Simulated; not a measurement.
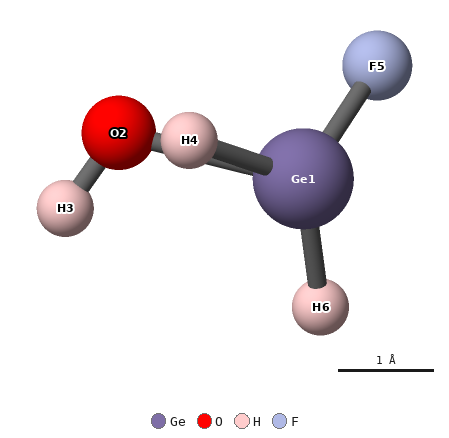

The starting structure (ball-and-stick view, seen at a tilt; atoms are numbered from 1 in the order of the input). Sticks mark near contacts.

## Run report: GeH$_{3}$OF, molecular dynamics (part 1 of 3)

System: GeH$_{3}$OF.
Method: RKS PBE/def2-SVP.

It belongs to a series of runs on one base structure; here: dynamics from the highest image of the converged band. Figures and captions count atoms from 1; the log counts them from 0 in places.

## Input
```yaml
crystal:
  periodic: [false, false, false]
  atoms:
    - { symbol: Ge, position_ang: [0.197862, -0.027578, -0.333703] }
    - { symbol: O, position_ang: [0.720341, 0.209635, 1.595282] }
    - { symbol: H, position_ang: [0.619908, -0.623903, 2.105614] }
    - { symbol: H, position_ang: [1.616848, 0.01778, 0.473045] }
    - { symbol: F, position_ang: [-0.759943, 1.425955, -0.624119] }
    - { symbol: H, position_ang: [-0.883116, -1.17719, -0.33292] }
basis:
  gaussian: { orbitals: def2-SVP }
hamiltonian:
  xc: pbe
md:
  timestep: 0.5
  n_steps: 200
  ensemble: nve
  temperature: 100.0
  initial_velocities: maxwell_boltzmann
  seed: 4681
```

Launch command:
```bash
dft run input.yaml --threads 1 --pin off --max-ram 2048MiB --backend cpu --events-out ev --progress --plain --runs-dir out
```

## Log
```
Engine: dft, aarch64-unknown-linux-gnu
Functional definition: PBE
  parameter kappa = 0.804
  parameter beta = 0.06672455060314922
  exchange = pbe_x(kappa = kappa, mu = beta*pi^2/3)
  correlation = pbe_c(beta = beta)
816 factors; their error is unknown
mean field evaluation 1: about -61297.8869 eV, gradient 6.7e1 eV
mean field evaluation 2: about -61203.6391 eV, gradient 1.9e2 eV
mean field evaluation 4: about -61303.2822 eV, gradient 3.6e1 eV
mean field evaluation 8: about -61305.8320 eV, gradient 1.4e-1 eV
mean field evaluation 16: about -61305.7792 eV, gradient 9.0e-5 eV
mean field -61305.77917002 eV, -2252.9458299485 hartree, gradient 1.6e-5 eV, S^2 0.000000; 0 other end points of the search recorded, 0 dependent functions left out
the calculation of the forces begins
reference -61305.77919912 eV, -2252.9458310181 hartree; 26, 26 occupied and 49, 49 virtual orbitals, 816 factors
md step     0: t =     0.00 fs  T =   100.0 K  F+E_penalty+E_count = -61305.77917002 eV  E_kin = 0.051704 eV  conserved = -61305.72746602 eV  (27 SCF iters)
these checks for a lower state are left out or cut short: starts, cluster_reference, orbital_swaps, neighbouring_geometries, increment
816 factors; their error is unknown
mean field -61305.77899257 eV, -2252.9458234275 hartree, gradient 2.2e-5 eV, S^2 0.000000; 0 other end points of the search recorded, 0 dependent functions left out
the calculation of the forces begins
reference -61305.77902166 eV, -2252.9458244967 hartree; 26, 26 occupied and 49, 49 virtual orbitals, 816 factors
md step     1: t =     0.50 fs  T =    99.7 K  F+E_penalty+E_count = -61305.77899257 eV  E_kin = 0.051527 eV  conserved = -61305.72746566 eV  (29 SCF iters)
[... from here on the SCF iterations and repeated set-up lines of each step are left out, up to the last step ...]
md step     2: t =     1.00 fs  T =    98.6 K  F+E_penalty+E_count = -61305.77844310 eV  E_kin = 0.050979 eV  conserved = -61305.72746455 eV  (29 SCF iters)
md step     3: t =     1.50 fs  T =    96.9 K  F+E_penalty+E_count = -61305.77753976 eV  E_kin = 0.050077 eV  conserved = -61305.72746272 eV  (28 SCF iters)
md step     4: t =     2.00 fs  T =    94.5 K  F+E_penalty+E_count = -61305.77631236 eV  E_kin = 0.048852 eV  conserved = -61305.72746025 eV  (29 SCF iters)
md step     5: t =     2.50 fs  T =    91.6 K  F+E_penalty+E_count = -61305.77480082 eV  E_kin = 0.047343 eV  conserved = -61305.72745736 eV  (29 SCF iters)
md step     6: t =     3.00 fs  T =    88.2 K  F+E_penalty+E_count = -61305.77305203 eV  E_kin = 0.045598 eV  conserved = -61305.72745419 eV  (29 SCF iters)
md step     7: t =     3.50 fs  T =    84.5 K  F+E_penalty+E_count = -61305.77111657 eV  E_kin = 0.043666 eV  conserved = -61305.72745100 eV  (29 SCF iters)
md step     8: t =     4.00 fs  T =    80.5 K  F+E_penalty+E_count = -61305.76904494 eV  E_kin = 0.041597 eV  conserved = -61305.72744797 eV  (29 SCF iters)
md step     9: t =     4.50 fs  T =    76.3 K  F+E_penalty+E_count = -61305.76688486 eV  E_kin = 0.039440 eV  conserved = -61305.72744518 eV  (28 SCF iters)
md step    10: t =     5.00 fs  T =    72.0 K  F+E_penalty+E_count = -61305.76467980 eV  E_kin = 0.037237 eV  conserved = -61305.72744265 eV  (29 SCF iters)
md step    11: t =     5.50 fs  T =    67.7 K  F+E_penalty+E_count = -61305.76246888 eV  E_kin = 0.035029 eV  conserved = -61305.72744033 eV  (28 SCF iters)
md step    12: t =     6.00 fs  T =    63.5 K  F+E_penalty+E_count = -61305.76028802 eV  E_kin = 0.032850 eV  conserved = -61305.72743835 eV  (28 SCF iters)
md step    13: t =     6.50 fs  T =    59.4 K  F+E_penalty+E_count = -61305.75817044 eV  E_kin = 0.030734 eV  conserved = -61305.72743619 eV  (28 SCF iters)
md step    14: t =     7.00 fs  T =    55.5 K  F+E_penalty+E_count = -61305.75614907 eV  E_kin = 0.028715 eV  conserved = -61305.72743377 eV  (30 SCF iters)
md step    15: t =     7.50 fs  T =    51.9 K  F+E_penalty+E_count = -61305.75425765 eV  E_kin = 0.026826 eV  conserved = -61305.72743162 eV  (30 SCF iters)
md step    16: t =     8.00 fs  T =    48.5 K  F+E_penalty+E_count = -61305.75252981 eV  E_kin = 0.025100 eV  conserved = -61305.72742937 eV  (30 SCF iters)
md step    17: t =     8.50 fs  T =    45.6 K  F+E_penalty+E_count = -61305.75100093 eV  E_kin = 0.023574 eV  conserved = -61305.72742699 eV  (30 SCF iters)
md step    18: t =     9.00 fs  T =    43.1 K  F+E_penalty+E_count = -61305.74970873 eV  E_kin = 0.022284 eV  conserved = -61305.72742439 eV  (28 SCF iters)
md step    19: t =     9.50 fs  T =    41.1 K  F+E_penalty+E_count = -61305.74869485 eV  E_kin = 0.021273 eV  conserved = -61305.72742143 eV  (29 SCF iters)
md step    20: t =    10.00 fs  T =    39.8 K  F+E_penalty+E_count = -61305.74800702 eV  E_kin = 0.020589 eV  conserved = -61305.72741796 eV  (29 SCF iters)
md step    21: t =    10.50 fs  T =    39.2 K  F+E_penalty+E_count = -61305.74770114 eV  E_kin = 0.020287 eV  conserved = -61305.72741388 eV  (30 SCF iters)
md step    22: t =    11.00 fs  T =    39.5 K  F+E_penalty+E_count = -61305.74784293 eV  E_kin = 0.020434 eV  conserved = -61305.72740915 eV  (30 SCF iters)
md step    23: t =    11.50 fs  T =    40.8 K  F+E_penalty+E_count = -61305.74850858 eV  E_kin = 0.021105 eV  conserved = -61305.72740377 eV  (29 SCF iters)
md step    24: t =    12.00 fs  T =    43.3 K  F+E_penalty+E_count = -61305.74978455 eV  E_kin = 0.022387 eV  conserved = -61305.72739782 eV  (29 SCF iters)
md step    25: t =    12.50 fs  T =    47.1 K  F+E_penalty+E_count = -61305.75176681 eV  E_kin = 0.024376 eV  conserved = -61305.72739127 eV  (30 SCF iters)
md step    26: t =    13.00 fs  T =    52.6 K  F+E_penalty+E_count = -61305.75456075 eV  E_kin = 0.027177 eV  conserved = -61305.72738408 eV  (30 SCF iters)
md step    27: t =    13.50 fs  T =    59.8 K  F+E_penalty+E_count = -61305.75828214 eV  E_kin = 0.030906 eV  conserved = -61305.72737608 eV  (30 SCF iters)
md step    28: t =    14.00 fs  T =    69.0 K  F+E_penalty+E_count = -61305.76305898 eV  E_kin = 0.035693 eV  conserved = -61305.72736578 eV  (30 SCF iters)
md step    29: t =    14.50 fs  T =    80.6 K  F+E_penalty+E_count = -61305.76904145 eV  E_kin = 0.041686 eV  conserved = -61305.72735513 eV  (30 SCF iters)
md step    30: t =    15.00 fs  T =    94.9 K  F+E_penalty+E_count = -61305.77640171 eV  E_kin = 0.049059 eV  conserved = -61305.72734249 eV  (29 SCF iters)
md step    31: t =    15.50 fs  T =   112.2 K  F+E_penalty+E_count = -61305.78534642 eV  E_kin = 0.058019 eV  conserved = -61305.72732740 eV  (28 SCF iters)
md step    32: t =    16.00 fs  T =   133.1 K  F+E_penalty+E_count = -61305.79612350 eV  E_kin = 0.068814 eV  conserved = -61305.72730945 eV  (28 SCF iters)
md step    33: t =    16.50 fs  T =   158.1 K  F+E_penalty+E_count = -61305.80902927 eV  E_kin = 0.081741 eV  conserved = -61305.72728837 eV  (28 SCF iters)
md step    34: t =    17.00 fs  T =   187.9 K  F+E_penalty+E_count = -61305.82441423 eV  E_kin = 0.097150 eV  conserved = -61305.72726392 eV  (29 SCF iters)
md step    35: t =    17.50 fs  T =   223.3 K  F+E_penalty+E_count = -61305.84268751 eV  E_kin = 0.115451 eV  conserved = -61305.72723614 eV  (29 SCF iters)
md step    36: t =    18.00 fs  T =   265.2 K  F+E_penalty+E_count = -61305.86431879 eV  E_kin = 0.137114 eV  conserved = -61305.72720472 eV  (29 SCF iters)
md step    37: t =    18.50 fs  T =   314.6 K  F+E_penalty+E_count = -61305.88984028 eV  E_kin = 0.162670 eV  conserved = -61305.72717046 eV  (29 SCF iters)
md step    38: t =    19.00 fs  T =   372.7 K  F+E_penalty+E_count = -61305.91984240 eV  E_kin = 0.192709 eV  conserved = -61305.72713371 eV  (27 SCF iters)
md step    39: t =    19.50 fs  T =   440.7 K  F+E_penalty+E_count = -61305.95496815 eV  E_kin = 0.227873 eV  conserved = -61305.72709541 eV  (28 SCF iters)
md step    40: t =    20.00 fs  T =   520.0 K  F+E_penalty+E_count = -61305.99590037 eV  E_kin = 0.268843 eV  conserved = -61305.72705714 eV  (29 SCF iters)
md step    41: t =    20.50 fs  T =   611.8 K  F+E_penalty+E_count = -61306.04334124 eV  E_kin = 0.316320 eV  conserved = -61305.72702103 eV  (30 SCF iters)
md step    42: t =    21.00 fs  T =   717.5 K  F+E_penalty+E_count = -61306.09798233 eV  E_kin = 0.370993 eV  conserved = -61305.72698976 eV  (30 SCF iters)
md step    43: t =    21.50 fs  T =   838.4 K  F+E_penalty+E_count = -61306.16046421 eV  E_kin = 0.433496 eV  conserved = -61305.72696788 eV  (30 SCF iters)
md step    44: t =    22.00 fs  T =   975.5 K  F+E_penalty+E_count = -61306.23131861 eV  E_kin = 0.504358 eV  conserved = -61305.72696067 eV  (25 SCF iters)
md step    45: t =    22.50 fs  T =  1129.4 K  F+E_penalty+E_count = -61306.31089463 eV  E_kin = 0.583920 eV  conserved = -61305.72697499 eV  (26 SCF iters)
md step    46: t =    23.00 fs  T =  1300.2 K  F+E_penalty+E_count = -61306.39926334 eV  E_kin = 0.672244 eV  conserved = -61305.72701927 eV  (26 SCF iters)
md step    47: t =    23.50 fs  T =  1487.3 K  F+E_penalty+E_count = -61306.49610166 eV  E_kin = 0.768999 eV  conserved = -61305.72710302 eV  (26 SCF iters)
md step    48: t =    24.00 fs  T =  1689.1 K  F+E_penalty+E_count = -61306.60056269 eV  E_kin = 0.873327 eV  conserved = -61305.72723544 eV  (25 SCF iters)
md step    49: t =    24.50 fs  T =  1902.6 K  F+E_penalty+E_count = -61306.71115634 eV  E_kin = 0.983736 eV  conserved = -61305.72742079 eV  (25 SCF iters)
md step    50: t =    25.00 fs  T =  2123.7 K  F+E_penalty+E_count = -61306.82569145 eV  E_kin = 1.098037 eV  conserved = -61305.72765408 eV  (25 SCF iters)
md step    51: t =    25.50 fs  T =  2346.8 K  F+E_penalty+E_count = -61306.94132477 eV  E_kin = 1.213402 eV  conserved = -61305.72792318 eV  (24 SCF iters)
md step    52: t =    26.00 fs  T =  2565.6 K  F+E_penalty+E_count = -61307.05472011 eV  E_kin = 1.326512 eV  conserved = -61305.72820796 eV  (24 SCF iters)
md step    53: t =    26.50 fs  T =  2773.2 K  F+E_penalty+E_count = -61307.16232181 eV  E_kin = 1.433840 eV  conserved = -61305.72848170 eV  (24 SCF iters)
md step    54: t =    27.00 fs  T =  2963.0 K  F+E_penalty+E_count = -61307.26069963 eV  E_kin = 1.531975 eV  conserved = -61305.72872505 eV  (24 SCF iters)
md step    55: t =    27.50 fs  T =  3129.2 K  F+E_penalty+E_count = -61307.34684045 eV  E_kin = 1.617921 eV  conserved = -61305.72891992 eV  (25 SCF iters)
md step    56: t =    28.00 fs  T =  3267.3 K  F+E_penalty+E_count = -61307.41838253 eV  E_kin = 1.689326 eV  conserved = -61305.72905702 eV  (25 SCF iters)
md step    57: t =    28.50 fs  T =  3374.2 K  F+E_penalty+E_count = -61307.47374922 eV  E_kin = 1.744613 eV  conserved = -61305.72913584 eV  (24 SCF iters)
md step    58: t =    29.00 fs  T =  3448.5 K  F+E_penalty+E_count = -61307.51217207 eV  E_kin = 1.783013 eV  conserved = -61305.72915925 eV  (24 SCF iters)
md step    59: t =    29.50 fs  T =  3490.1 K  F+E_penalty+E_count = -61307.53364492 eV  E_kin = 1.804510 eV  conserved = -61305.72913460 eV  (26 SCF iters)
md step    60: t =    30.00 fs  T =  3500.2 K  F+E_penalty+E_count = -61307.53881924 eV  E_kin = 1.809747 eV  conserved = -61305.72907216 eV  (24 SCF iters)
md step    61: t =    30.50 fs  T =  3481.1 K  F+E_penalty+E_count = -61307.52886116 eV  E_kin = 1.799880 eV  conserved = -61305.72898164 eV  (24 SCF iters)
md step    62: t =    31.00 fs  T =  3435.8 K  F+E_penalty+E_count = -61307.50530613 eV  E_kin = 1.776433 eV  conserved = -61305.72887331 eV  (24 SCF iters)
md step    63: t =    31.50 fs  T =  3367.6 K  F+E_penalty+E_count = -61307.46991777 eV  E_kin = 1.741163 eV  conserved = -61305.72875484 eV  (24 SCF iters)
md step    64: t =    32.00 fs  T =  3280.1 K  F+E_penalty+E_count = -61307.42457121 eV  E_kin = 1.695938 eV  conserved = -61305.72863284 eV  (25 SCF iters)
md step    65: t =    32.50 fs  T =  3177.0 K  F+E_penalty+E_count = -61307.37116058 eV  E_kin = 1.642649 eV  conserved = -61305.72851191 eV  (25 SCF iters)
md step    66: t =    33.00 fs  T =  3061.9 K  F+E_penalty+E_count = -61307.31153613 eV  E_kin = 1.583141 eV  conserved = -61305.72839535 eV  (25 SCF iters)
md step    67: t =    33.50 fs  T =  2938.2 K  F+E_penalty+E_count = -61307.24746125 eV  E_kin = 1.519176 eV  conserved = -61305.72828570 eV  (25 SCF iters)
md step    68: t =    34.00 fs  T =  2809.1 K  F+E_penalty+E_count = -61307.18058378 eV  E_kin = 1.452401 eV  conserved = -61305.72818272 eV  (26 SCF iters)
md step    69: t =    34.50 fs  T =  2677.4 K  F+E_penalty+E_count = -61307.11242712 eV  E_kin = 1.384339 eV  conserved = -61305.72808827 eV  (26 SCF iters)
md step    70: t =    35.00 fs  T =  2546.0 K  F+E_penalty+E_count = -61307.04437591 eV  E_kin = 1.316373 eV  conserved = -61305.72800306 eV  (25 SCF iters)
md step    71: t =    35.50 fs  T =  2417.1 K  F+E_penalty+E_count = -61306.97766835 eV  E_kin = 1.249741 eV  conserved = -61305.72792742 eV  (26 SCF iters)
md step    72: t =    36.00 fs  T =  2292.9 K  F+E_penalty+E_count = -61306.91339044 eV  E_kin = 1.185528 eV  conserved = -61305.72786212 eV  (25 SCF iters)
md step    73: t =    36.50 fs  T =  2175.2 K  F+E_penalty+E_count = -61306.85246720 eV  E_kin = 1.124659 eV  conserved = -61305.72780825 eV  (25 SCF iters)
md step    74: t =    37.00 fs  T =  2065.4 K  F+E_penalty+E_count = -61306.79565172 eV  E_kin = 1.067886 eV  conserved = -61305.72776589 eV  (29 SCF iters)
md step    75: t =    37.50 fs  T =  1964.6 K  F+E_penalty+E_count = -61306.74351721 eV  E_kin = 1.015781 eV  conserved = -61305.72773627 eV  (28 SCF iters)
md step    76: t =    38.00 fs  T =  1873.6 K  F+E_penalty+E_count = -61306.69644272 eV  E_kin = 0.968722 eV  conserved = -61305.72772079 eV  (26 SCF iters)
md step    77: t =    38.50 fs  T =  1792.7 K  F+E_penalty+E_count = -61306.65459519 eV  E_kin = 0.926874 eV  conserved = -61305.72772103 eV  (27 SCF iters)
md step    78: t =    39.00 fs  T =  1721.7 K  F+E_penalty+E_count = -61306.61790878 eV  E_kin = 0.890170 eV  conserved = -61305.72773894 eV  (26 SCF iters)
md step    79: t =    39.50 fs  T =  1660.0 K  F+E_penalty+E_count = -61306.58606072 eV  E_kin = 0.858285 eV  conserved = -61305.72777570 eV  (26 SCF iters)
md step    80: t =    40.00 fs  T =  1606.5 K  F+E_penalty+E_count = -61306.55845321 eV  E_kin = 0.830621 eV  conserved = -61305.72783217 eV  (26 SCF iters)
md step    81: t =    40.50 fs  T =  1559.5 K  F+E_penalty+E_count = -61306.53421317 eV  E_kin = 0.806305 eV  conserved = -61305.72790773 eV  (26 SCF iters)
md step    82: t =    41.00 fs  T =  1516.8 K  F+E_penalty+E_count = -61306.51222219 eV  E_kin = 0.784226 eV  conserved = -61305.72799629 eV  (26 SCF iters)
md step    83: t =    41.50 fs  T =  1475.9 K  F+E_penalty+E_count = -61306.49120610 eV  E_kin = 0.763117 eV  conserved = -61305.72808879 eV  (26 SCF iters)
md step    84: t =    42.00 fs  T =  1434.6 K  F+E_penalty+E_count = -61306.46989351 eV  E_kin = 0.741724 eV  conserved = -61305.72816933 eV  (26 SCF iters)
md step    85: t =    42.50 fs  T =  1390.7 K  F+E_penalty+E_count = -61306.44726911 eV  E_kin = 0.719052 eV  conserved = -61305.72821718 eV  (26 SCF iters)
md step    86: t =    43.00 fs  T =  1343.6 K  F+E_penalty+E_count = -61306.42290339 eV  E_kin = 0.694696 eV  conserved = -61305.72820773 eV  (26 SCF iters)
md step    87: t =    43.50 fs  T =  1294.3 K  F+E_penalty+E_count = -61306.39730737 eV  E_kin = 0.669185 eV  conserved = -61305.72812194 eV  (24 SCF iters)
md step    88: t =    44.00 fs  T =  1246.0 K  F+E_penalty+E_count = -61306.37219555 eV  E_kin = 0.644241 eV  conserved = -61305.72795500 eV  (24 SCF iters)
md step    89: t =    44.50 fs  T =  1204.5 K  F+E_penalty+E_count = -61306.35050961 eV  E_kin = 0.622782 eV  conserved = -61305.72772805 eV  (24 SCF iters)
md step    90: t =    45.00 fs  T =  1177.0 K  F+E_penalty+E_count = -61306.33604798 eV  E_kin = 0.608556 eV  conserved = -61305.72749171 eV  (25 SCF iters)
md step    91: t =    45.50 fs  T =  1170.8 K  F+E_penalty+E_count = -61306.33266015 eV  E_kin = 0.605344 eV  conserved = -61305.72731647 eV  (24 SCF iters)
```

Run time: the PBE/def2-SVP dynamics run behind this (6 atoms in its input) took 4.8 min on one thread of Arm Neoverse V2, with a peak memory of 0.13 GiB. The host was shared with other jobs. The program was a development build.
